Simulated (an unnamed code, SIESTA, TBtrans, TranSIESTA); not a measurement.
# Al(111) with the stacking steps - - -: electron transport, part 2 of 4

A study of how the conductance of Al(111) with the stacking steps - - - changes with the level of theory. The current runs along the third cell vector; the first and last atoms are layers of the leads.

SIESTA 5.4.2, TranSIESTA 5.4.2, TBtrans 5.4.2 and the unnamed code; PBE, numerical atomic orbitals (DZP), PseudoDojo norm-conserving files converted to PSML; other levels are named step by step (the session's first sound run).

So far. Step 2 (Bulk run of the lead): SIESTA lists orbital radii in bohr. The longest on the lead's atoms, 7.97 bohr, is 4.22 Å, so two such orbitals overlap up to 8.43 Å; the nearest atoms of layers two apart are 9.47 Å apart. The projectors of the pseudopotentials let the Hamiltonian reach a little farther than the overlap. Step 3 (The junction at zero bias, case PBE, DZP): The open region is not held to a fixed charge; it ends 7.0e-4 electron over neutrality, which is small.

### Step 4. Transmission at zero bias, case PBE, DZP

This step: PBE, numerical atomic orbitals (DZP), PseudoDojo norm-conserving files converted to PSML; open system by non-equilibrium Green functions (TBtrans 5.4.2).

T(E) comes from the Green function of the saved Hamiltonian with both leads attached, energy by energy.

Contents of TBT.fdf:

```
TS.Voltage 0 eV
%block TBT.k
  18 0 0 0.0
  0 18 0 0.0
  0 0 1 0.0
%endblock TBT.k
%block TBT.Contour.line
  from -1.02 eV to 1.02 eV
  delta 0.04 eV
  method mid-rule
%endblock TBT.Contour.line
TBT.T.Bulk true
TBT.DOS.Gf true
TBT.T.Eig 0
TBT.Elecs.Eta 0.0001 eV
%include DEV.fdf
```

On the command line:

```
OMP_NUM_THREADS=1 mpirun -n 4 tbtrans TBT.fdf > dzp.tbt0.out
```

Numbers of over 12 decimals in the logs are rounded to 6 here.

Output:

```text
[set-up: chosen lines alone; mixer, timer, moment and ruler lines and repeats of a warning are left out throughout]
                           *  WELCOME TO TBtrans  *
reinit: Reading from file TBT.fdf
reinit: System Label: DEV
tbt: Number of transport k-points = 164
tbt: Electronic temperature (reference)             =  300.0000 K
tbt: No applied bias
tbt:           >> Electrodes <<
tbt: >> Left
tbt:   Chemical shift                               =    0.000000 eV
tbt:   Electronic temperature                       =  300.000000 K
tbt:   Electrode self-energy imaginary Eta          =  0.1000E-03 eV
tbt: >> Right
tbt:   Chemical shift                               =    0.000000 eV
tbt:   Electronic temperature                       =  300.000000 K
tbt:   Electrode self-energy imaginary Eta          =  0.1000E-03 eV
ts:              >> TBtrans contour <<
 Left principal cell is extending out with 384 elements:
    Atom 3 connects with atom 1
    Orbital 37 connects with orbital 11
    Hamiltonian value: |H(37,6368)|@R=2 =  0.108E-06 eV
    Overlap          :  S(37,6368)|@R=2 =   0.00
 Right principal cell is extending out with 384 elements:
    Atom 1 connects with atom 3
    Orbital 11 connects with orbital 37
    Hamiltonian value: |H(11,9826)|@R=-2 =  0.108E-06 eV
    Overlap          :  S(11,9826)|@R=-2 =   0.00
Region (9): [A]-device
  [ 4 -- 12 ]
  [ 1 -- 3 ]
  [ 4 -- 7 ]
  [ 13 -- 15 ]
  [ 9 -- 12 ]
Region (3): [TRI] device region
tbt: Estimated file size of DEV.TBT.nc: 6.328 MB
[...]
Currents (ensure entire Fermi function window):
Left -> Right, V [V] / I [A]:  0.00000     V /  0.00000     A
Left -> Right, V [V] / P [W]:  0.00000     V /  0.00000     W
```

Numbers from this step:

```yaml
transmission_at_the_fermi_level: 1.013
open_channels_of_the_lead: 1.299
conductance: 1.036 G₀
conductance_per_area: 1.14e15 S/m²
```

One spin. Table of transmission by energy, zero at the Fermi level:

| energy (eV) | transmission |
| --- | --- |
| -1.000 | 0.957 |
| -0.840 | 0.983 |
| -0.720 | 1.05 |
| -0.680 | 1.04 |
| -0.520 | 0.972 |
| -0.440 | 1.01 |
| -0.400 | 0.987 |
| -0.240 | 0.995 |
| -0.120 | 1.08 |
| -0.080 | 1.06 |
| 0.000 | 1.01 |
| 0.080 | 1.06 |
| 0.240 | 1.12 |
| 0.400 | 1.17 |
| 0.520 | 1.20 |
| 0.680 | 1.23 |
| 0.840 | 1.23 |
| 0.880 | 1.24 |
| 1.000 | 1.21 |

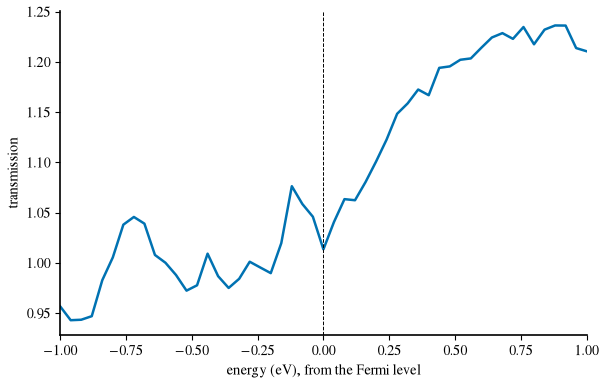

Transmission, plotted against energy.

At the mean Fermi level; k in fractions of b1, b2. Transmission by k, the first 40 of 164 rows:

| k1 | k2 | weight | t |
| --- | --- | --- | --- |
| -0.4444 | 9.53e-19 | 0.006173 | 0.9985 |
| -0.3889 | 2.51e-17 | 0.006173 | 1.592 |
| -0.3333 | 1.99e-17 | 0.006173 | 0.5904 |
| -0.2778 | 8.68e-18 | 0.006173 | 0.9995 |
| -0.2222 | 4.76e-19 | 0.006173 | 0.9999 |
| -0.1667 | 9.94e-18 | 0.006173 | 1 |
| -0.1111 | 2.38e-19 | 0.006173 | 0.9999 |
| -0.05556 | 1.19e-19 | 0.006173 | 0.9999 |
| 0 | 0 | 0.003086 | 0.9999 |
| 0.5 | -6.18e-18 | 0.003086 | 1.866 |
| -0.4444 | 0.05556 | 0.006173 | 1.839 |
| -0.3889 | 0.05556 | 0.006173 | 1.698 |
| -0.3333 | 0.05556 | 0.006173 | 1.269 |
| -0.2778 | 0.05556 | 0.006173 | 0.7607 |
| -0.2222 | 0.05556 | 0.006173 | 0.9999 |
| -0.1667 | 0.05556 | 0.006173 | 0.9999 |
| -0.1111 | 0.05556 | 0.006173 | 0.9999 |
| -0.05556 | 0.05556 | 0.006173 | 0.9999 |
| 0 | 0.05556 | 0.006173 | 0.9999 |
| 0.05556 | 0.05556 | 0.006173 | 0.9999 |
| 0.1111 | 0.05556 | 0.006173 | 0.9999 |
| 0.1667 | 0.05556 | 0.006173 | 0.9999 |
| 0.2222 | 0.05556 | 0.006173 | 0.9999 |
| 0.2778 | 0.05556 | 0.006173 | 0.9999 |
| 0.3333 | 0.05556 | 0.006173 | 0.7606 |
| 0.3889 | 0.05556 | 0.006173 | 1.269 |
| 0.4444 | 0.05556 | 0.006173 | 1.698 |
| 0.5 | 0.05556 | 0.006173 | 1.839 |
| -0.4444 | 0.1111 | 0.006173 | 1.825 |
| -0.3889 | 0.1111 | 0.006173 | 0.9306 |
| -0.3333 | 0.1111 | 0.006173 | 1.493 |
| -0.2778 | 0.1111 | 0.006173 | 0.3927 |
| -0.2222 | 0.1111 | 0.006173 | 0.9998 |
| -0.1667 | 0.1111 | 0.006173 | 0.9999 |
| -0.1111 | 0.1111 | 0.006173 | 0.9999 |
| -0.05556 | 0.1111 | 0.006173 | 0.9999 |
| 0 | 0.1111 | 0.006173 | 0.9999 |
| 0.05556 | 0.1111 | 0.006173 | 0.9999 |
| 0.1111 | 0.1111 | 0.006173 | 0.9999 |
| 0.1667 | 0.1111 | 0.006173 | 0.9999 |

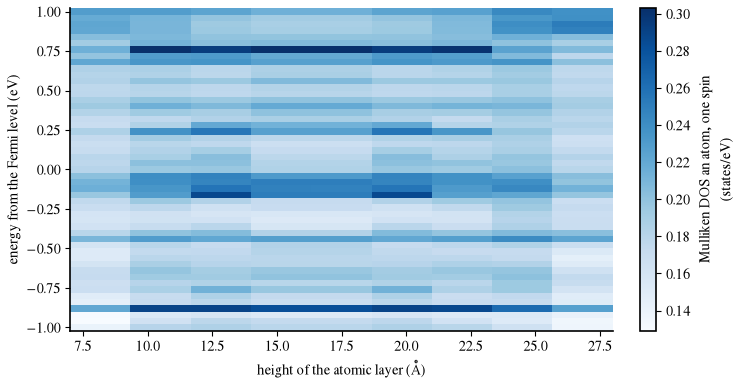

Mulliken DOS an atom, one spin over height of the atomic layer and energy from the Fermi level.

One spin. Open channels of the lead against energy, zero at the Fermi level:

| energy (eV) | open channels of the lead |
| --- | --- |
| -1.000 | 1.24 |
| -0.880 | 1.21 |
| -0.760 | 1.28 |
| -0.640 | 1.24 |
| -0.520 | 1.24 |
| -0.400 | 1.28 |
| -0.280 | 1.32 |
| -0.160 | 1.34 |
| -0.040 | 1.37 |
| 0.000 | 1.30 |
| 0.040 | 1.30 |
| 0.160 | 1.41 |
| 0.280 | 1.43 |
| 0.400 | 1.45 |
| 0.520 | 1.48 |
| 0.640 | 1.48 |
| 0.760 | 1.48 |
| 0.880 | 1.60 |
| 1.000 | 1.54 |

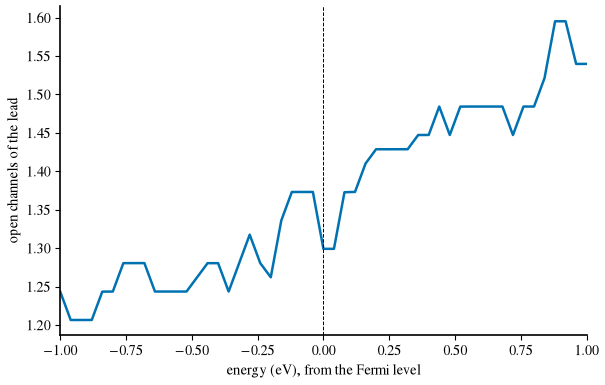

Open channels of the lead against energy.

The density of states, device has structure finer than the step of the table below, so its rows give means over 0.1 eV, whole bins alone (the curve runs from -1 to 1 eV). Peaks (eV: height): -0.88: 2.43, -0.68: 1.72, -0.44: 2.03, -0.16: 2.15, 0.24: 2.00, 0.40: 1.87, 0.76: 2.47.

One spin; device region. Density of states, device against energy, zero at the Fermi level; means over each step:

| energy (eV) | density of states, device (states/eV) |
| --- | --- |
| -0.9 | 1.77 |
| -0.8 | 1.62 |
| -0.7 | 1.68 |
| -0.6 | 1.61 |
| -0.5 | 1.63 |
| -0.4 | 1.75 |
| -0.3 | 1.49 |
| -0.2 | 1.77 |
| -0.1 | 2.13 |
| 0.0 | 1.82 |
| 0.1 | 1.66 |
| 0.2 | 1.71 |
| 0.3 | 1.75 |
| 0.4 | 1.79 |
| 0.5 | 1.66 |
| 0.6 | 1.70 |
| 0.7 | 2.02 |
| 0.8 | 2.00 |
| 0.9 | 1.89 |

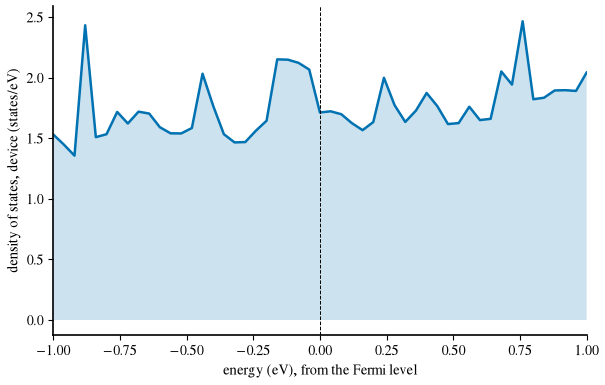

Density of states, device, plotted against energy.

The conductance is 1.04 G0. By hand: With G0 = 2e²/h = 77.48 µS, G = 1.04 × 77.48 µS = 80.3 µS, a resistance of 12.5 kΩ a cell. Per area that is a resistance of 8.8e-4 Ω µm², or 0.195 fΩ m² once the contact resistance of the lead's 1.330 channels (thermal mean) is taken off.

### Step 5. The same cell by plane waves

This step: PBE, plane waves with PAW; transmission by layers (unnamed code).

Plane waves have no basis tied to the atoms, so this run checks the orbital bases from outside. It uses PAW potentials and a periodic cell whose end atoms stand for the leads. Level: PBE, plane waves with PAW; transmission by layers.

Contents of input.yaml:

```yaml
crystal:
  lattice:
    - [2.856711396, 0.0, 0.0]
    - [1.428355698, 2.4739846402, 0.0]
    - [0.0, 0.0, 34.9874263129]
  atoms:
    - { symbol: Al, position: [0.0, 0.0, 0.0333333333] }
    - { symbol: Al, position: [0.333333333, 0.333333333, 0.1] }
    - { symbol: Al, position: [0.666666667, 0.666666667, 0.1666666667] }
    - { symbol: Al, position: [0.0, 0.0, 0.2333333333] }
    - { symbol: Al, position: [0.333333333, 0.333333333, 0.3] }
    - { symbol: Al, position: [0.666666667, 0.666666667, 0.3666666667] }
    - { symbol: Al, position: [0.333333333, 0.333333333, 0.4333333333] }
    - { symbol: Al, position: [0.0, 0.0, 0.5] }
    - { symbol: Al, position: [0.666666667, 0.666666667, 0.5666666667] }
    - { symbol: Al, position: [0.0, 0.0, 0.6333333333] }
    - { symbol: Al, position: [0.333333333, 0.333333333, 0.7] }
    - { symbol: Al, position: [0.666666667, 0.666666667, 0.7666666667] }
    - { symbol: Al, position: [0.0, 0.0, 0.8333333333] }
    - { symbol: Al, position: [0.333333333, 0.333333333, 0.9] }
    - { symbol: Al, position: [0.666666667, 0.666666667, 0.9666666667] }
kpoints:
  mp_grid: { grid: [10, 10, 1] }
hamiltonian:
  xc: pbe
scf:
  occupations: { method: fermi_dirac, width: 0.05 }
output:
  transmission: { leads: [[0, 3]], e_range: [-1.0, 1.0], de: 0.04, kmesh: [18, 18] }
  write_potential: true
  write_density: true
  volumetric_format: npy
```

On the command line:

```
dft run input.yaml --threads 4 --pin off --max-ram 8192MiB --backend cpu --events-out ev --progress --plain --runs-dir out
```

Output:

```text
Engine: dft, aarch64-unknown-linux-gnu
Pseudopotentials: kind: paw
Pseudopotential: Al, paw, valence charge 3, recommended cutoff 420 eV (normal), Al.paw
Functional definition: PBE
  parameter kappa = 0.804
  parameter beta = 0.066725
  exchange = pbe_x(kappa = kappa, mu = beta*pi^2/3)
  correlation = pbe_c(beta = beta)
Crystal: 15 atoms, lattice volume = 247.272 Å³
Basis set: ecut = 420 eV, 4845 PW (Γ)
Bands: 38, of which v1, the nominal top of the filled ones, is band 23 counted from 1 (22 counted from 0)
Symmetry: 12 space group operations
Space group: P-3m1 (ITA 164), of the structure as read, at distance tolerance 6.3e-5 Å
k-points: 14 of 100
Non-local potential: Al, projectors of the file, l = 0: 2, l = 1: 2, l = 2: 1
PAW form: soft (Blöchl's): semilocal exchange-correlation on the pseudo side does not see the compensation charge
PAW one-centre angular grid: Al, 110 points (default); XC on 64 Gauss nodes
Initial density: superposition of atomic densities (neutral atoms: chi_scale 0, normalization atom), corrected by the library's trained network
Initial wavefunctions: pseudopotential atomic-orbital guess
Functional: x = pbe(κ = 0.804, μ = 0.219515), c = pbe(β = 0.066725)
SCF iter   1: F=—  HF=-8062.485638 eV  |F-HF|=—  |Δ(HF+E_count)|=         —  Δρ=1.81e-3  dr2=1.65e0  ethr=1.77e-3  ⟨swp⟩=7.8  Hψ=2836  notcnv=0  defer=11
preconditioner: auto → Kerker (q_TF=auto, 2.054 Å⁻¹)  [metal: Δε(μ)=0.053 eV  Ē_g=7.412 eV  σ=0.050 eV  W_gap=0.25  n_scr=22 (ndim 8)  ℏωp=15.8 eV  f_vac=0.000  D(μ)=6.27/eV (n_scr^D=22)]
SCF iter   2: F=—  HF=-8062.477180 eV  |F-HF|=—  |Δ(HF+E_count)|=   8.46e-3  Δρ=8.36e-4  dr2=3.00e-1  ethr=1.77e-3  ⟨swp⟩=1.1  Hψ=645  notcnv=0  defer=10
SCF iter   3: F=—  HF=-8062.475151 eV  |F-HF|=—  |Δ(HF+E_count)|=   2.03e-3  Δρ=1.48e-4  dr2=1.90e-4  ethr=6.66e-4  ⟨swp⟩=1.0  Hψ=450  notcnv=0  defer=21
SCF iter   4: F=—  HF=-8062.475122 eV  |F-HF|=—  |Δ(HF+E_count)|=   2.94e-5  Δρ=3.30e-5  dr2=1.96e-4  ethr=4.23e-7  ⟨swp⟩=1.2  Hψ=475  notcnv=0  defer=25
SCF iter   5: F=—  HF=-8062.475122 eV  |F-HF|=—  |Δ(HF+E_count)|=   2.46e-7  Δρ=8.00e-6  dr2=6.12e-7  ethr=4.23e-7  ⟨swp⟩=1.0  Hψ=450  notcnv=0  defer=25
SCF iter   6: F=—  HF=-8062.475127 eV  |F-HF|=—  |Δ(HF+E_count)|=   4.87e-6  Δρ=1.67e-6  dr2=1.51e-7  ethr=2.22e-10  ⟨swp⟩=11.4  Hψ=2221  notcnv=0
SCF iter   7: F=-8062.475127 eV  HF=-8062.475127 eV  |F-HF|=2.21e-8  |Δ(HF+E_count)|=   3.06e-9  Δρ=6.51e-7  dr2=2.30e-8  ethr=2.22e-10  ⟨swp⟩=1.1  Hψ=595  notcnv=0
SCF 1 converged in 7 iterations: F = -8062.475127 eV  dr2 = 2.30e-8
  greatest PAW one-centre occupation: 0.450 electrons in one spin orbital (limit 2), on the Al atom at site 8 (counted from 0), in its partial waves of l = 0
transmission: 165 of 1628 steps passed
transmission: 333 of 1628 steps passed
[...]
transmission: 1628 of 1628 steps passed
SCF converged after 7 iterations
Free energy (F): -8062.475127 eV
Harris-Foulkes:  -8062.475127 eV  (|F-HF|=2.21e-8)
Internal energy: -8062.419458 eV  (E = F + TS)
E sigma→0 (E₀):  -8062.447292 eV
Entropy (-TS):   -0.055669 eV (-3.711 meV/atom)
Fermi energy:    8.030684 eV
--- Per-component energies (eV) ---
  E_band       = 158.915145
  E_kinetic    = 341.598813
  E_local      = 148.794693  (includes V_loc(G=0)·N_el)
  E_nonlocal   = 154.777012
  E_hartree    = 1.519388
  E_xc         = -596.031145
  E_vxc        = -434.419988  (∫ρ·V_xc dr)
  E_paw        = -7010.020575  (= ΣΔE_a)
  E_vpaw       = -54.874148  (= ΣTr[D̂ρ^β])
  E_aug_tail   = -0.000033  (compensation charges beyond the density's cutoff)
  E_ewald      = -1103.057609
  E_smearing   = -0.055669  (= −TS)
  E_closure    = 0.000000  (closes the sum)
  Σ components = -8062.475127   (vs F -8062.475127, Δ=0.00e0)
--- Band table (eV; the first three rows and the last of 14) ---
  k-point 0: bands = [... 19 lower, 8.4465, 8.4474, 10.7764, 10.7773, 13.2741, 13.2789, 15.9040, 15.9128, ... 11 higher]
  k-point 1: bands = [... 19 lower, 8.6588, 8.6625, 10.9690, 10.9788, 13.4109, 13.4479, 15.3941, 15.4751, ... 11 higher]
  k-point 2: bands = [... 19 lower, 9.2244, 9.2906, 11.1011, 11.4244, 11.8649, 11.8994, 12.0314, 12.2105, ... 11 higher]
  k-point 13: bands = [... 19 lower, 6.0021, 6.0576, 6.4069, 6.4295, 6.4449, 6.5152, 6.7902, 6.9404, ... 11 higher]
--- Transmission ---
  basis      : 61 plane waves across, 44 finite elements along
  points     : 37, standing for a mesh of 18 x 18
  energies   : 51 from -1.000000 to 1.000000 eV about the Fermi level, 0.040000 eV apart; the leads are filled to 0.000000 eV, and channels, transmission and decay are at 0.000000 eV
  crystal 0  : Al3, at the sites [0, 3], period 6.9975 Å, over 30.32 Å; its Hamiltonian steps by up to 33.0 meV: too much for a lead, lay more layers or, if its atoms are ordered, name the step of that order
    offset         : up to 0.0000 Å between an atom of the period and one for which it stands
    channels       : 1.299383e0 a spin
    conductance    : none, the energies end too early or step too widely for 300 K: set another output.transmission.e_range or a lower de, or, where they end at an eighth of basis.ecutwfc, a higher one
    slowest decay  : 0.0877 /Å at (-0.3333, 0.3333)
  junction   : crystal 0 to crystal 0, 1.63 to 29.62 Å
    transmission   : 1.031398e0 a spin
    conductance    : none, the energies end too early or step too widely for 300 K: set another output.transmission.e_range or a lower de, or, where they end at an eighth of basis.ecutwfc, a higher one
```

The job ended after 27 s (4 threads; peak memory 0.6 GiB).

In the SCF lines HF is the Harris–Foulkes energy and dr2 the Hartree energy of the density residual, in eV; the loop may stop once dr2 is under the threshold and the program's other checks hold. Hψ counts applications of the Hamiltonian.

Numbers from this step:

| Quantity | Value |
| --- | --- |
| free energy | -8062.4751 eV |
| transmission at the Fermi level | 1.031 |

One spin. The transmission by energy, zero at the Fermi level:

| energy (eV) | transmission |
| --- | --- |
| -1.000 | 0.961 |
| -0.800 | 1.00 |
| -0.680 | 1.05 |
| -0.600 | 1.01 |
| -0.400 | 0.979 |
| -0.200 | 1.00 |
| -0.120 | 1.09 |
| 0.000 | 1.03 |
| 0.200 | 1.12 |
| 0.400 | 1.20 |
| 0.600 | 1.23 |
| 0.680 | 1.25 |
| 0.800 | 1.22 |
| 0.880 | 1.25 |
| 1.000 | 1.24 |

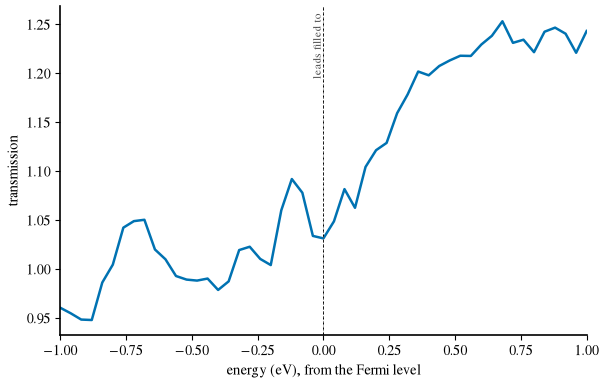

Transmission, plotted against energy.

One spin. Table of open channels of the lead by energy, zero at the Fermi level:

| energy (eV) | open channels of the lead |
| --- | --- |
| -1.000 | 1.24 |
| -0.880 | 1.21 |
| -0.760 | 1.28 |
| -0.640 | 1.24 |
| -0.520 | 1.26 |
| -0.400 | 1.28 |
| -0.280 | 1.32 |
| -0.160 | 1.34 |
| -0.040 | 1.37 |
| 0.000 | 1.30 |
| 0.040 | 1.30 |
| 0.160 | 1.43 |
| 0.280 | 1.43 |
| 0.400 | 1.48 |
| 0.520 | 1.48 |
| 0.640 | 1.48 |
| 0.760 | 1.48 |
| 0.880 | 1.60 |
| 1.000 | 1.54 |

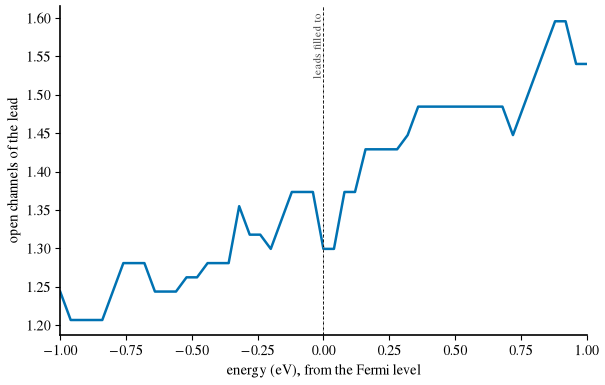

Open channels of the lead against energy.

The transmission at the Fermi level is 1.03.

At the Fermi level the transmission is 1.03.

[end of part 2 of 4]

[Logs are printed without paths, hosts, clocks, repeated set-up lines and the standing remarks that a program may print on its own settings, such as how far it seeks lower states.]

[Hosts, paths, dates, database ids (printed as entryN), source tags and the programs' standing remarks are cut or masked in the printed files.]

[The hand estimate by Mott's formula is printed only where it lies within 25 % of the full integral.]
